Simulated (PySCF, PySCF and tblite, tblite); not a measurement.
# C4H7O+: a path driven as rotation about a bond, and NMR exchange

How fast is rotation about a bond in C4H7O+ (`C=C[CH+]OC`), and when do the exchanging lines merge?

Computed with tblite 0.8.0 (tight binding) and PySCF 2.14.0 (DFT, with response routines of our own); each step states its level. Atoms count from 0 throughout.

### Step 1. The starting structure

12 atoms, charge 1, multiplicity 1; geometry from: force field or distance geometry start.

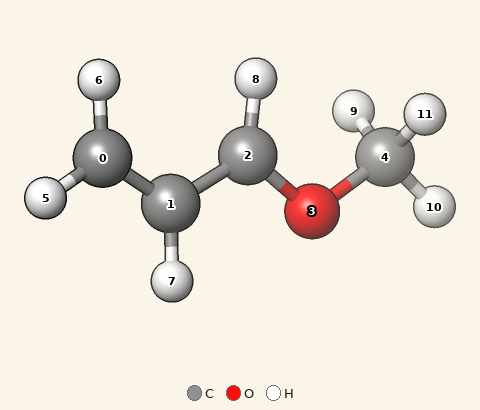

The starting geometry (carbon grey, oxygen red, hydrogen white), atoms numbered.

### Step 2. GFN2-xTB relaxation, start minimum

What the job is given:

```
{"job": {"xc": "GFN2-xTB", "basis": "xTB", "kind": "relax"}, "charge": 1, "multiplicity": 1}
C     -2.303700     0.680900     0.801000
C     -1.390900    -0.217600     0.460900
C     -0.014600     0.112000     0.203800
O      0.803700    -0.908900    -0.133200
C      2.135000    -0.479100    -0.367200
H     -3.339900     0.376200     0.995200
H     -2.082100     1.744100     0.882600
H     -1.651800    -1.267700     0.401100
H      0.385500     1.110700     0.238000
H      2.160300     0.215700    -1.217100
H      2.738100    -1.354700    -0.629600
H      2.561800    -0.012300     0.519400
```

Run with:

```console
$ OMP_NUM_THREADS=1 python ens_run.py task.json out
```

The driver reads the study from task.json and runs its stages one after another.

The program printed:

```text
step      E/eV     max force
  0    -426.60231    4.227
  1    -426.81235    1.649
  2    -426.86018    0.531
  3    -426.87080    0.321
  4    -426.88311    0.415
  5    -426.89013    0.440
  6    -426.90493    0.318
  7    -426.91164    0.200
  8    -426.91590    0.182
  9    -426.91889    0.199
 10    -426.92200    0.180
 11    -426.92431    0.127
 12    -426.92552    0.073
 13    -426.92599    0.046
 14    -426.92620    0.035
 15    -426.92629    0.023
 16    -426.92634    0.021
 17    -426.92638    0.024
 18    -426.92642    0.024
 19    -426.92646    0.019
 20    -426.92650    0.016
 21    -426.92652    0.019
 22    -426.92655    0.024
 23    -426.92659    0.025
 24    -426.92663    0.019
 25    -426.92667    0.018
 26    -426.92670    0.014
 27    -426.92673    0.018
 28    -426.92676    0.019
 29    -426.92679    0.014
 30    -426.92681    0.009
 31    -426.92682    0.009
 32    -426.92683    0.008
 33    -426.92684    0.009
 34    -426.92685    0.007
 35    -426.92685    0.006
 36    -426.92685    0.004
 37    -426.92686    0.003
 38    -426.85702    1.211
 39    -426.91347    0.649
 40    -426.93537    0.473
 41    -426.93961    0.285
 42    -426.94183    0.173
 43    -426.94241    0.086
 44    -426.94277    0.039
 45    -426.94291    0.042
 46    -426.94313    0.066
 47    -426.94344    0.069
 48    -426.94389    0.078
 49    -426.94448    0.091
 50    -426.94530    0.080
 51    -426.94639    0.093
 52    -426.94767    0.125
 53    -426.94891    0.123
 54    -426.95013    0.107
 55    -426.95161    0.113
 56    -426.95365    0.155
 57    -426.95632    0.194
 58    -426.95924    0.184
 59    -426.96196    0.142
 60    -426.96423    0.133
 61    -426.95992    0.370
 62    -426.96722    0.150
 63    -426.96838    0.119
 64    -426.97097    0.097
 65    -426.97157    0.085
 66    -426.97325    0.083
 67    -426.97417    0.081
 68    -426.97496    0.096
 69    -426.97568    0.095
 70    -426.97675    0.093
 71    -426.97790    0.096
 72    -426.97905    0.107
 73    -426.97995    0.116
 74    -426.98063    0.091
 75    -426.98116    0.055
 76    -426.98167    0.052
 77    -426.98197    0.047
 78    -426.98228    0.040
 79    -426.98249    0.038
 80    -426.98268    0.031
 81    -426.98282    0.037
 82    -426.98298    0.037
 83    -426.98317    0.030
 84    -426.98335    0.024
 85    -426.98345    0.021
 86    -426.98349    0.016
 87    -426.98353    0.018
 88    -426.98358    0.021
 89    -426.98364    0.022
 90    -426.98371    0.024
 91    -426.98378    0.023
 92    -426.98388    0.025
 93    -426.98402    0.033
 94    -426.98416    0.028
 95    -426.98426    0.029
 96    -426.98433    0.025
 97    -426.98438    0.015
 98    -426.98442    0.011
 99    -426.98445    0.008
100    -426.98445    0.008
101    -426.98446    0.009
102    -426.98447    0.008
103    -426.98447    0.006
104    -426.98448    0.005
105    -426.98448    0.004
106    -426.98448    0.003
107    -426.98448    0.002
```

The energy fell by 0.382 eV, and the atoms moved 0.45 Å (root mean square).

### Step 3. Relaxed scan, rotation

What the job is given:

```
{"job": {"xc": "GFN2-xTB", "basis": "xTB", "coordinate": [["t", [0, 1, 2, 3], 0.25], ["t", [0, 1, 2, 8], 0.25], ["t", [7, 1, 2, 3], 0.25], ["t", [7, 1, 2, 8], 0.25]], "kind": "drive"}, "charge": 1, "multiplicity": 1}
C     -2.332838     0.669409     0.702765
C     -1.357708    -0.249484     0.583269
C     -0.047401     0.107581     0.164875
O      0.855969    -0.760335     0.057897
C      2.173968    -0.463980    -0.352662
H     -3.325021     0.390811     1.021562
H     -2.168324     1.714932     0.487954
H     -1.536171    -1.294437     0.801853
H      0.162918     1.158507    -0.063781
H      2.318593     0.596836    -0.565718
H      2.387999    -1.067087    -1.239433
H      2.849933    -0.792881     0.441542
```

The program printed:

```text
point  coordinate     E/eV
  0    104.400     -426.95598
  1    119.100     -426.87842
  2    133.900     -426.76596
  3    149.000     -426.64144
  4    164.400     -426.54226
  5    180.100     -426.51110
  6    195.700     -426.56203
  7    210.900     -426.66295
  8    225.800     -426.77092
  9    240.500     -426.85593
 10    255.200     -426.90438
 11    269.900     -426.91467
```

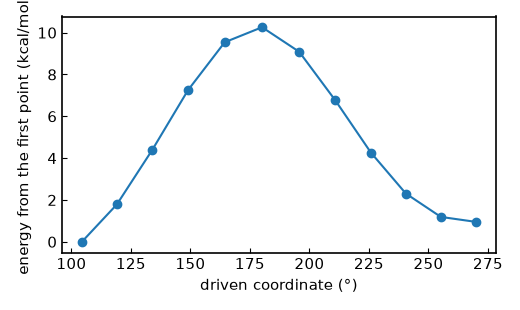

Energy along the scan.

### Step 4. Nudged elastic band, leg 1

The job, as its differences from that of step 3:

```diff
@@ -1,2 +1,2 @@
-{"job": {"xc": "GFN2-xTB", "basis": "xTB", "coordinate": [["t", [0, 1, 2, 3], 0.25], ["t", [0, 1, 2, 8], 0.25], ["t", [7, 1, 2, 3], 0.25], ["t", [7, 1, 2, 8], 0.25]], "kind": "drive"}, "charge": 1, "multiplicity": 1}
+{"job": {"xc": "GFN2-xTB", "basis": "xTB", "kind": "neb"}, "charge": 1, "multiplicity": 1}
 C     -2.332838     0.669409     0.702765
```

The program printed:

```text
image   E - E0 / eV
  0       0.0000
  1       0.0667
  2       0.2903
  3       0.4727
  4       0.2585
  5       0.0998
  6       0.0647
```

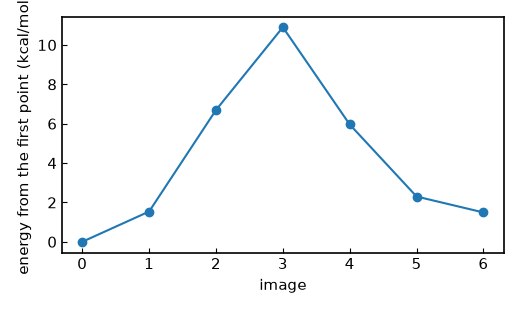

Energy along the band.

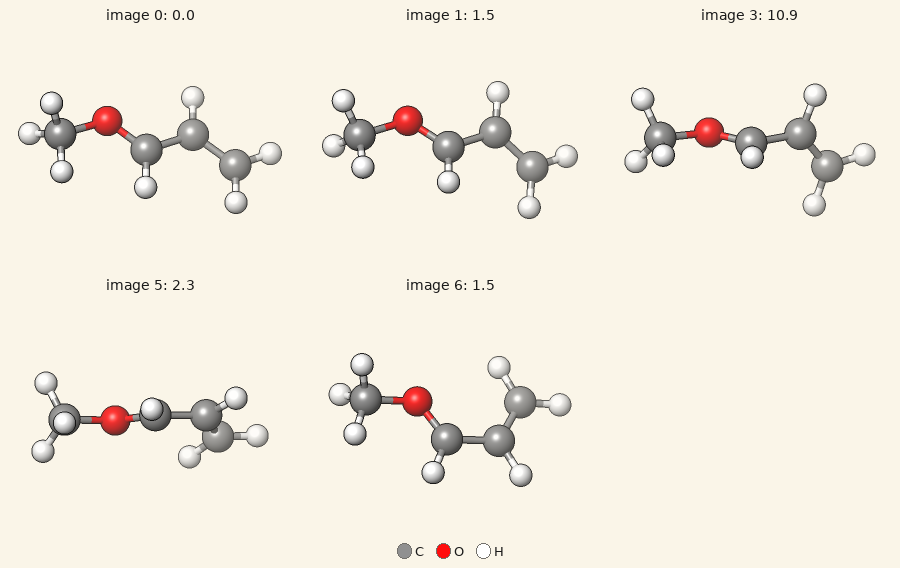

Images along the band, with energies in kcal/mol.

### Step 5. Saddle search, leg 1

What the job is given:

```
{"job": {"xc": "GFN2-xTB", "basis": "xTB", "kind": "saddle"}, "charge": 1, "multiplicity": 1}
C     -2.379531     0.451335     0.144670
C     -1.295628    -0.022590     0.733849
C      0.092919     0.194758     0.378468
O      0.700999    -0.567840    -0.394126
C      2.073444    -0.441487    -0.713305
H     -3.359631     0.228705     0.528849
H     -2.333242     1.080511    -0.728459
H     -1.378059    -0.641535     1.628455
H      0.617454     1.034376     0.859213
H      2.525706     0.449972    -0.274126
H      2.154068    -0.422597    -1.803068
H      2.581501    -1.343606    -0.360420
```

The program printed:

```text
step      E/eV     max force
  0    -426.51176   0.0261
  1    -426.51074   0.0449
  2    -426.51080   0.0046
  3    -426.51080   0.0010
lowest wavenumbers (cm-1): -298.7 142.7 177.9 233.1 375.0 467.0
```

Point group C1; 1 imaginary mode, 299i cm⁻¹, carried by H7, H8, O3, C2. Steps downhill from it reached both ends.

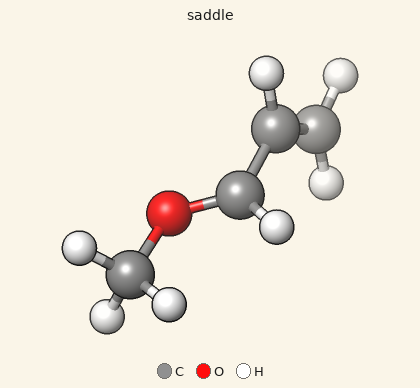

The saddle point.

### Step 6. DFT refinement, start: B3LYP-D3(BJ)/def2-SVP

What the job is given:

```
{"job": {"xc": "B3LYP", "basis": "def2-SVP", "kind": "refine"}, "charge": 1, "multiplicity": 1}
C     -2.332838     0.669409     0.702765
C     -1.357708    -0.249484     0.583269
C     -0.047401     0.107581     0.164875
O      0.855969    -0.760335     0.057897
C      2.173968    -0.463980    -0.352662
H     -3.325021     0.390811     1.021562
H     -2.168324     1.714932     0.487954
H     -1.536171    -1.294437     0.801853
H      0.162918     1.158507    -0.063781
H      2.318593     0.596836    -0.565718
H      2.387999    -1.067087    -1.239433
H      2.849933    -0.792881     0.441542
```

The program printed:

```text
step      E/eV     max force
  0     -6296.45093   1.2592
  1     -6296.51062   0.2614
  2     -6296.51186   0.0279
  3     -6296.51189   0.0071
```

Run time: 19 s. Hardware: 1 thread of Arm Neoverse V1, shared host; peak memory 0.53 GiB.

Relaxing gained 0.061 eV and moved the atoms by 0.03 Å on average (rms).

**DFT refinement, saddle of leg 1: B3LYP-D3(BJ)/def2-SVP**

What the job is given:

```
{"job": {"xc": "B3LYP", "basis": "def2-SVP", "kind": "refine"}, "charge": 1, "multiplicity": 1}
C     -2.383148     0.455180     0.153110
C     -1.293765    -0.018936     0.731601
C      0.091212     0.207654     0.366720
O      0.708645    -0.579709    -0.372879
C      2.077943    -0.449633    -0.702057
H     -3.359993     0.221395     0.539101
H     -2.345938     1.083158    -0.721406
H     -1.369103    -0.657737     1.612527
H      0.604177     1.075367     0.808691
H      2.538598     0.426741    -0.241720
H      2.149722    -0.397621    -1.791820
H      2.581648    -1.365859    -0.381868
```

The program printed:

```text
step      E/eV     max force
  0     -6295.67771   1.4518
  1     -6295.76607   0.2118
  2     -6295.76170   0.1909
  3     -6295.76777   0.0458
  4     -6295.76782   0.0187
  5     -6295.76783   0.0065
```

It took 29 s on 1 thread of Arm Neoverse V1, shared host; peak memory 0.53 GiB.

Relaxing gained 0.090 eV and moved the atoms by 0.06 Å on average (rms).

**DFT refinement, end: B3LYP-D3(BJ)/def2-SVP**

What the job is given:

```
{"job": {"xc": "B3LYP", "basis": "def2-SVP", "kind": "refine"}, "charge": 1, "multiplicity": 1}
C     -2.226792     0.117656     0.173787
C     -1.253083     0.307913     1.085290
C      0.132975     0.158268     0.788511
O      0.548332    -0.165106    -0.355108
C      1.918919    -0.316434    -0.663091
H     -3.265785     0.238662     0.436140
H     -2.008274    -0.161261    -0.846422
H     -1.492221     0.588150     2.101669
H      0.848803     0.334498     1.598037
H      2.564938    -0.123609     0.195341
H      2.152349     0.370637    -1.481034
H      2.065600    -1.335069    -1.032508
```

The program printed:

```text
step      E/eV     max force
  0     -6296.36701   1.2585
  1     -6296.42132   0.2745
  2     -6296.42229   0.0380
  3     -6296.42231   0.0059
```

Run time: 19 s. Hardware: 1 thread of Arm Neoverse V1, shared host; peak memory 0.53 GiB.

The energy fell by 0.055 eV, and the atoms moved 0.02 Å (root mean square).

### Step 7. Shieldings, start: PBE0/pcSseg-1

What the job is given:

```
{"job": {"kind": "nmr", "xc": "PBE0", "basis": "pcSseg-1", "pop": false}, "charge": 1, "multiplicity": 1}
C     -2.326983     0.676596     0.700879
C     -1.371335    -0.279979     0.591240
C     -0.065208     0.090122     0.172098
O      0.846255    -0.781185     0.061375
C      2.201984    -0.455549    -0.362031
H     -3.342776     0.427085     1.021249
H     -2.121173     1.728515     0.474654
H     -1.562839    -1.333553     0.813797
H      0.175846     1.140919    -0.063249
H      2.287947     0.621219    -0.564084
H      2.396296    -1.054507    -1.260632
H      2.863903    -0.769810     0.454827
```

The program printed:

```text
coarse grid: 9776 points
cycle   1  E = -231.1614842861  dE =  8.034e-01  |g| = 4.327e-01  |ddm| = 2.887e+00
cycle   2  E = -231.1115035421  dE =  4.998e-02  |g| = 6.860e-01  |ddm| = 6.825e-01
cycle   3  E = -231.2000909248  dE = -8.859e-02  |g| = 9.290e-02  |ddm| = 3.953e-01
cycle   4  E = -231.2013050376  dE = -1.214e-03  |g| = 4.811e-02  |ddm| = 9.253e-02
cycle   5  E = -231.2018197754  dE = -5.147e-04  |g| = 1.336e-02  |ddm| = 4.257e-02
cycle   6  E = -231.2018602626  dE = -4.049e-05  |g| = 4.886e-03  |ddm| = 1.256e-02
cycle   7  E = -231.2018663858  dE = -6.123e-06  |g| = 5.737e-04  |ddm| = 3.612e-03
final grid: 93648 points
cycle   8  E = -231.2419689619  dE = -9.701e-06  |g| = 1.189e-02  |ddm| = 2.059e-02
cycle   9  E = -231.2419116311  dE =  5.733e-05  |g| = 2.121e-02  |ddm| = 1.783e-02
cycle  10  E = -231.2419952727  dE = -8.364e-05  |g| = 2.479e-03  |ddm| = 1.276e-02
cycle  11  E = -231.2419967530  dE = -1.480e-06  |g| = 3.497e-04  |ddm| = 1.937e-03
cycle  12  E = -231.2419967795  dE = -2.647e-08  |g| = 1.328e-04  |ddm| = 3.164e-04
cycle  13  E = -231.2419967841  dE = -4.610e-09  |g| = 3.660e-05  |ddm| = 1.171e-04
cycle  14  E = -231.2419967844  dE = -3.088e-10  |g| = 6.641e-06  |ddm| = 2.794e-05
converged SCF energy = -231.2419967844

GIAO shielding tensors (ppm)
atom      isotropic    diamagn.    paramagn.     s11        s22        s33       span
  0 C       -9.829     254.329    -264.158   -143.257    -53.722    167.491    310.748
  1 C       45.620     256.181    -210.562    -47.505     27.481    156.883    204.388
  2 C      -26.896     257.648    -284.544    -93.310    -68.150     80.772    174.082
  3 O      -13.359     398.254    -411.613   -324.924    -27.049    311.895    636.819
  4 C      104.251     247.086    -142.835     65.825     69.689    177.239    111.414
  5 H       22.438      25.858      -3.420     18.224     23.192     25.898      7.674
  6 H       22.880      28.845      -5.965     17.317     24.242     27.081      9.764
  7 H       23.597      29.470      -5.872     21.846     22.193     26.754      4.908
  8 H       22.834      32.498      -9.664     20.420     22.058     26.023      5.603
  9 H       26.562      28.650      -2.087     24.508     25.043     30.136      5.627
 10 H       25.698      26.979      -1.281     23.243     24.057     29.794      6.551
 11 H       25.704      26.604      -0.900     23.253     24.050     29.808      6.555
```

Run time: 6.6 s. Hardware: 1 thread of Arm Neoverse V1, shared host; peak memory 0.57 GiB.

Key values: HOMO -14.00 eV, LUMO -8.31 eV.

[end of part 1 of 2]
